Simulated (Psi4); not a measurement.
**Run report: GeH3O, single-point calculation**

System: GeH3O, multiplicity 2.
Method: MP2/def2-TZVPP, UHF (Psi4 1.11).

The geometry was optimised with B3LYP/6-31G*.

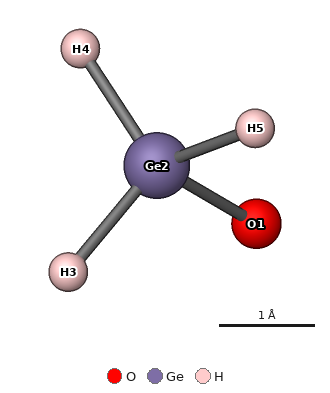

Figure 1. The structure as given in the input (ball-and-stick view, seen at a tilt; atoms are numbered from 1 in the order of the input). Sticks mark near contacts.

Results in brief:

```csv
quantity,value
outcome,converged
total energy,−2152.415715 hartree
SCF energy,−2151.966869 hartree
MP2 energy,−2152.415715 hartree
correlation energy,−0.448846 hartree
basis functions,121
⟨S²⟩,0.759
hardware,"1 thread of Intel Xeon @ 2.90GHz (Ice Lake), 192 GiB of memory available, shared host"
wall time,4.8 s
peak memory,0.27 GiB
```

Input file (calc.py):
```python
import psi4

psi4.set_memory(1600000000)
psi4.set_num_threads(1)
psi4.core.set_output_file('psi4.out', False)

with open('geh3o.xyz') as f:
    atoms = ''.join(f.readlines()[2:])
mol = psi4.geometry('0 2\n' + atoms + '')

psi4.set_options({
    'basis': 'def2-TZVPP',
    'reference': 'uhf',
    'num_frozen_docc': 10,
})

result = psi4.energy('mp2', molecule=mol)
print(f'mp2 energy: {result:.10f} Eh')
```

File geh3o.xyz:
```
5
GeH3O
O     -1.454123     0.421560     0.782781
Ge     0.073827    -0.057020    -0.057884
H     -0.144064    -0.097190    -1.585853
H      0.576293    -1.416392     0.474486
H      1.039544     1.083500     0.334730
```

Launched with:
```bash
python calc.py
```

The program's output:
```
SCF Algorithm Type (re)set to DF.

   => Loading Basis Set <=

    Name: DEF2-TZVPP
    Role: ORBITAL
    Keyword: BASIS

         ---------------------------------------------------------
                                   SCF
                              UHF Reference
                        1 Threads,   1525 MiB Core
         ---------------------------------------------------------

  ==> Geometry <==

    Molecular point group: c1
    Full point group: C1

    Geometry (in Angstrom), charge = 0, multiplicity = 2:

       Center              X                  Y                   Z               Mass
    ------------   -----------------  -----------------  -----------------  -----------------
         O           -1.278547567355     0.399025106602     0.702525111144    15.994914619570
         GE           0.249402432645    -0.079554893398    -0.138139888856    73.921177761000
         H            0.031511432645    -0.119724893398    -1.666108888856     1.007825032230
         H            0.751868432645    -1.438926893398     0.394230111144     1.007825032230
         H            1.215119432645     1.060965106602     0.254474111144     1.007825032230

  Running in c1 symmetry.

  Rotational constants: A =      2.58620  B =      0.35047  C =      0.35020 [cm^-1]
  Rotational constants: A =  77532.46631  B =  10506.75684  C =  10498.72207 [MHz]
  Nuclear repulsion =  113.116820829799479

  Charge       = 0
  Multiplicity = 2
  Electrons    = 43
  Nalpha       = 22
  Nbeta        = 21

  ==> Algorithm <==

  SCF Algorithm Type is DF.
  DIIS enabled.
  MOM disabled.
  Fractional occupation disabled.
  Guess Type is SAD.
  Energy threshold   = 1.00e-08
  Density threshold  = 1.00e-08
  Integral threshold = 1.00e-12

  ==> Primary Basis <==

  Basis Set: DEF2-TZVPP
    Blend: DEF2-TZVPP
    Number of shells: 45
    Number of basis functions: 121
    Number of Cartesian functions: 136
    Spherical Harmonics?: true
    Max angular momentum: 3

   => Loading Basis Set <=

    Name: (DEF2-TZVPP AUX)
    Role: JKFIT
    Keyword: DF_BASIS_SCF

  ==> Integral Setup <==

  DFHelper Memory: AOs need 0.048 GiB; user supplied 1.118 GiB.
  SCF_SUBTYPE=INCORE selected. In-core MEM_DF algorithm will be used.
  Using in-core AOs.

  ==> MemDFJK: Density-Fitted J/K Matrices <==

    J tasked:                   Yes
    K tasked:                   Yes
    wK tasked:                   No
    Memory [MiB]:              1144
    Algorithm:                 Core
    Schwarz Cutoff:           1E-12
    Mask sparsity (%):       0.3688
    Fitting Condition:        1E-10

   => Auxiliary Basis Set <=

  Basis Set: (DEF2-TZVPP AUX)
    Blend: DEF2-UNIVERSAL-JKFIT
    Number of shells: 103
    Number of basis functions: 397
    Number of Cartesian functions: 524
    Spherical Harmonics?: true
    Max angular momentum: 5

  Minimum eigenvalue in the overlap matrix is 4.7555785348E-03.
  Reciprocal condition number of the overlap matrix is 9.7055536547E-04.
    Using symmetric orthogonalization.

  ==> Pre-Iterations <==

  SCF Guess: Superposition of Atomic Densities via on-the-fly atomic UHF (no occupation information).

   -------------------------
    Irrep   Nso     Nmo
   -------------------------
     A        121     121
   -------------------------
    Total     121     121
   -------------------------

  ==> Iterations <==

                           Total Energy        Delta E     RMS |[F,P]|

   @DF-UHF iter SAD: -2147.42026855231234   -2.14742e+03   0.00000e+00
   @DF-UHF iter   1: -2150.68021551399534   -3.25995e+00   2.25027e-02 ADIIS/DIIS
   @DF-UHF iter   2: -2151.19027639314709   -5.10061e-01   2.04727e-02 ADIIS/DIIS
   @DF-UHF iter   3: -2151.95458269071787   -7.64306e-01   1.29431e-03 ADIIS/DIIS
   @DF-UHF iter   4: -2151.96525380100866   -1.06711e-02   3.34353e-04 ADIIS/DIIS
   @DF-UHF iter   5: -2151.96651793858064   -1.26414e-03   1.27785e-04 ADIIS/DIIS
   @DF-UHF iter   6: -2151.96679186943948   -2.73931e-04   4.92287e-05 DIIS
   @DF-UHF iter   7: -2151.96685305012625   -6.11807e-05   1.97219e-05 DIIS
   @DF-UHF iter   8: -2151.96686501753038   -1.19674e-05   8.79838e-06 DIIS
   @DF-UHF iter   9: -2151.96686790027388   -2.88274e-06   3.30852e-06 DIIS
   @DF-UHF iter  10: -2151.96686836303752   -4.62764e-07   1.37705e-06 DIIS
   @DF-UHF iter  11: -2151.96686845454042   -9.15029e-08   8.54370e-07 DIIS
   @DF-UHF iter  12: -2151.96686850275501   -4.82146e-08   6.22601e-07 DIIS
   @DF-UHF iter  13: -2151.96686855097641   -4.82214e-08   2.96438e-07 DIIS
   @DF-UHF iter  14: -2151.96686856116048   -1.01841e-08   1.04805e-07 DIIS
   @DF-UHF iter  15: -2151.96686856192582   -7.65340e-10   3.53424e-08 DIIS
   @DF-UHF iter  16: -2151.96686856198448   -5.86624e-11   1.58649e-08 DIIS
   @DF-UHF iter  17: -2151.96686856199040   -5.91172e-12   6.14547e-09 DIIS
  Energy and wave function converged.

  ==> Post-Iterations <==

   @Spin Contamination Metric:   8.710079635E-03
   @S^2 Expected:                7.500000000E-01
   @S^2 Observed:                7.587100796E-01
   @S   Expected:                5.000000000E-01
   @S   Observed:                5.000000000E-01

    Orbital Energies [Eh]
    ---------------------

    Alpha Occupied:

       1A   -405.260810     2A    -52.167236     3A    -46.255314
       4A    -46.254849     5A    -46.254770     6A    -20.608618
       7A     -7.212139     8A     -5.188789     9A     -5.187786
      10A     -5.187482    11A     -1.668958    12A     -1.663667
      13A     -1.662793    14A     -1.659145    15A     -1.658703
      16A     -1.330646    17A     -0.739824    18A     -0.644942
      19A     -0.561065    20A     -0.553569    21A     -0.485895
      22A     -0.472704

    Alpha Virtual:

      23A      0.114054    24A      0.146334    25A      0.167045
      26A      0.176469    27A      0.288590    28A      0.288735
      29A      0.319291    30A      0.335305    31A      0.337784
      32A      0.423467    33A      0.481186    34A      0.481527
      35A      0.530945    36A      0.572563    37A      0.632428
      38A      0.644650    39A      0.651092    40A      0.682729
      41A      0.702357    42A      0.796580    43A      0.908361
      44A      0.925724    45A      0.927953    46A      1.026920
      47A      1.033601    48A      1.050271    49A      1.094900
      50A      1.105475    51A      1.189338    52A      1.226637
      53A      1.231796    54A      1.406208    55A      1.422852
      56A      1.436086    57A      1.486715    58A      1.498315
      59A      1.585784    60A      1.659695    61A      1.706411
      62A      1.715892    63A      1.736686    64A      1.824955
      65A      1.841921    66A      2.190764    67A      2.230064
      68A      2.276067    69A      2.730702    70A      2.735365
      71A      2.798707    72A      2.899753    73A      2.928834
      74A      2.982909    75A      3.013414    76A      3.019467
      77A      3.109786    78A      3.155866    79A      3.239131
      80A      3.426085    81A      3.479711    82A      3.510834
      83A      3.526912    84A      3.591487    85A      3.613057
      86A      3.652721    87A      3.864203    88A      3.866348
      89A      3.924448    90A      3.945949    91A      3.956778
      92A      3.966942    93A      4.103853    94A      4.110192
      95A      4.115118    96A      4.216745    97A      4.278488
      98A      4.306985    99A      4.359120   100A      4.411874
     101A      4.412011   102A      4.636698   103A      4.826141
     104A      4.827811   105A      5.293228   106A      5.427467
     107A      5.432381   108A      5.529298   109A      5.530041
     110A      5.590052   111A      5.590609   112A      5.690031
     113A      5.740358   114A      5.833121   115A      6.714954
     116A      6.722809   117A      6.867873   118A      6.983619
     119A      7.029636   120A      7.409041   121A     44.969927

    Beta Occupied:

       1A   -405.261080     2A    -52.167209     3A    -46.255322
       4A    -46.254868     5A    -46.254803     6A    -20.569241
       7A     -7.212473     8A     -5.189308     9A     -5.187896
      10A     -5.187524    11A     -1.667862    12A     -1.663139
      13A     -1.661970    14A     -1.659199    15A     -1.658356
      16A     -1.168959    17A     -0.729611    18A     -0.531531
      19A     -0.513373    20A     -0.491721    21A     -0.453833

    Beta Virtual:

      22A      0.076055    23A      0.118916    24A      0.150551
      25A      0.176913    26A      0.190214    27A      0.288722
      28A      0.289524    29A      0.325734    30A      0.339403
      31A      0.373296    32A      0.433158    33A      0.480532
      34A      0.484327    35A      0.531386    36A      0.578774
      37A      0.644473    38A      0.645661    39A      0.662359
      40A      0.712515    41A      0.770870    42A      0.797496
      43A      0.912228    44A      0.928627    45A      0.940427
      46A      1.026813    47A      1.042465    48A      1.055976
      49A      1.094021    50A      1.116224    51A      1.192672
      52A      1.228637    53A      1.241185    54A      1.408393
      55A      1.431449    56A      1.436102    57A      1.501027
      58A      1.509580    59A      1.585442    60A      1.663301
      61A      1.712831    62A      1.717808    63A      1.744555
      64A      1.889408    65A      1.903822    66A      2.238264
      67A      2.249864    68A      2.303504    69A      2.731439
      70A      2.739660    71A      2.802404    72A      2.932743
      73A      2.940240    74A      2.992034    75A      3.019533
      76A      3.044541    77A      3.168069    78A      3.181372
      79A      3.263851    80A      3.426782    81A      3.493256
      82A      3.512370    83A      3.543824    84A      3.592753
      85A      3.616794    86A      3.659313    87A      3.865025
      88A      3.867665    89A      3.926657    90A      3.947992
      91A      3.958093    92A      3.967339    93A      4.106615
      94A      4.111467    95A      4.116163    96A      4.217424
      97A      4.279490    98A      4.310581    99A      4.361897
     100A      4.412718   101A      4.413021   102A      4.637891
     103A      4.826871   104A      4.827817   105A      5.306091
     106A      5.430266   107A      5.442359   108A      5.587692
     109A      5.589447   110A      5.629676   111A      5.630806
     112A      5.735543   113A      5.749289   114A      5.858758
     115A      6.809845   116A      6.811624   117A      6.882938
     118A      7.049603   119A      7.069367   120A      7.438482
     121A     44.990903

    Final Occupation by Irrep:
              A
    DOCC [    21 ]
    SOCC [     1 ]
    NA   [    22 ]
    NB   [    21 ]

  @DF-UHF Final Energy: -2151.96686856199040

   => Energetics <=

    Nuclear Repulsion Energy =            113.1168208297994795
    One-Electron Energy =               -3225.7483960195027066
    Two-Electron Energy =                 960.6647066277129170
    Total Energy =                      -2151.9668685619903954

  UHF NO Occupations:
  HONO-2 :   20  A 1.9989507
  HONO-1 :   21  A 1.9978502
  HONO-0 :   22  A 1.0000000
  LUNO+0 :   23  A 0.0021498
  LUNO+1 :   24  A 0.0010493
  LUNO+2 :   25  A 0.0007067
  LUNO+3 :   26  A 0.0004347

Computation Completed

Properties will be evaluated at   0.000000,   0.000000,   0.000000 [a0]

Properties computed using the SCF density matrix

 Multipole Moments:

 ------------------------------------------------------------------------------------
     Multipole            Electronic (a.u.)      Nuclear  (a.u.)        Total (a.u.)
 ------------------------------------------------------------------------------------

 L = 1.  Multiply by 2.5417464519 to convert [e a0] to [Debye]
 Dipole X            :          1.1484351           -0.4705482            0.6778869
 Dipole Y            :         -0.5443208            0.2811111           -0.2632098
 Dipole Z            :         -0.7500890            0.3445344           -0.4055545
 Magnitude           :                                                    0.8326370

 ------------------------------------------------------------------------------------

	total time  =          3 seconds =       0.05 minutes

  //>>>>>>>>>>>>>>>>>>>>>>>>>>>>>>>>>>>//
  //               DFMP2               //
  //<<<<<<<<<<<<<<<<<<<<<<<<<<<<<<<<<<<//

   => Loading Basis Set <=

    Name: (DEF2-TZVPP AUX)
    Role: RIFIT
    Keyword: DF_BASIS_MP2

	 --------------------------------------------------------
	                          DF-MP2
	      2nd-Order Density-Fitted Moller-Plesset Theory
	              UMP2 Wavefunction,   1 Threads

	 --------------------------------------------------------

	 --------------------------------------------------------
	                 NBF =   121, NAUX =   325
	 --------------------------------------------------------
	   CLASS    FOCC     OCC    AOCC    AVIR     VIR    FVIR
	   ALPHA      10      22      12      99      99       0
	    BETA      10      21      11     100     100       0
	 --------------------------------------------------------

	-----------------------------------------------------------
	 ==================> DF-MP2 Energies <====================
	-----------------------------------------------------------
	 Reference Energy          =   -2151.9668685619903954 [Eh]
	 Singles Energy            =      -0.0000000000000000 [Eh]
	 Same-Spin Energy          =      -0.1143406706342707 [Eh]
	 Opposite-Spin Energy      =      -0.3345057168458483 [Eh]
	 Correlation Energy        =      -0.4488463874801190 [Eh]
	 Total Energy              =   -2152.4157149494703845 [Eh]
	-----------------------------------------------------------
	 ================> DF-SCS-MP2 Energies <==================
	-----------------------------------------------------------
	 SCS Same-Spin Scale       =       0.3333333333333333 [-]
	 SCS Opposite-Spin Scale   =       1.2000000000000000 [-]
	 SCS Same-Spin Energy      =      -0.0381135568780902 [Eh]
	 SCS Opposite-Spin Energy  =      -0.4014068602150180 [Eh]
	 SCS Correlation Energy    =      -0.4395204170931082 [Eh]
	 SCS Total Energy          =   -2152.4063889790836583 [Eh]
	-----------------------------------------------------------

	total time  =          0 seconds =       0.00 minutes
```
